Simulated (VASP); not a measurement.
The calculation's input:

```
ALGO     = Normal         # electronic algorithm
EDIFF    = 1E-7           # SCF threshold, eV
ENCUT    = 520            # plane-wave cutoff, eV
GGA      = PE             # functional
ISIF     = 2              # what is computed and relaxed
ISMEAR   = 0              # smearing method
ISYM     = 0            
LASPH    = T              # aspherical terms in the spheres
LCHARG   = T              # write CHGCAR
LELF     = T              # ELF
LREAL    = Auto         
LVHAR    = T            
LWAVE    = F              # write WAVECAR
NBANDS   = 56             # bands
NELM     = 100            # most SCF steps
PREC     = Accurate       # precision mode
SIGMA    = 0.1            # smearing width, eV
```

Run with:

```sh
cat potpaw_PBE.64/Li_sv/POTCAR potpaw_PBE.64/C/POTCAR > POTCAR
mpirun -np 1 vasp_std > vasp.out
```

All numbers below come from Kohn-Sham DFT of a periodic cell, PBE, VASP PAW PBE potentials, recommended (VASP 6.6.1).

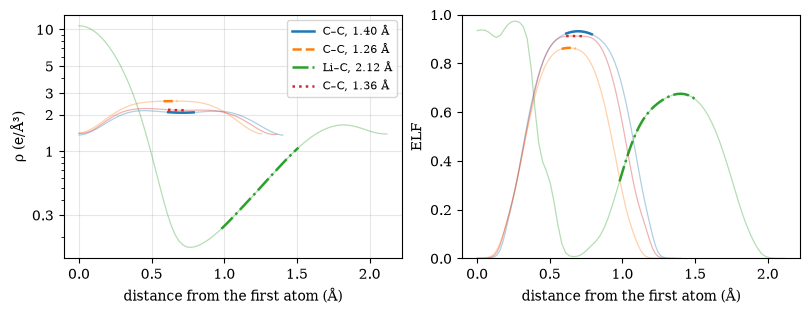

LiC₆ (amorphous cell). Valence pseudo-density and ELF along straight lines between neighbouring atoms. Thin, pale parts lie inside the atomic spheres.

Core electrons are frozen (PAW), and the valence fields are smoothed inside the atomic spheres.

Question: Compare the contacts.

Answer: C–C (1.40 Å): ρ is about 2.1 e/Å³ halfway; the ELF peaks at about 0.95 between the atoms, as expected for a covalent bond.
C–C (1.26 Å): the density is about 2.6 e/Å³ at the midpoint; the ELF peaks at about 0.85 between the atoms (inside overlapping PAW spheres, so only a guide); a multiple bond.
Li–C (2.12 Å): ρ is about 0.29 e/Å³ halfway; the ELF peaks at about 0.70 in the valence shell of C, 0.7 Å from its nucleus, and is about 0.45 at the midpoint.
C–C (1.36 Å): ρ at the midpoint is about 2.2 e/Å³; the ELF peaks at about 0.90 between the atoms (a covalent bond).

Cost: the PBE single point behind this (21 atoms in its input) needed 38 s (wall time) on one MPI rank of Intel Xeon 6975P-C (Granite Rapids). The host was shared with other jobs, which can slow a run.
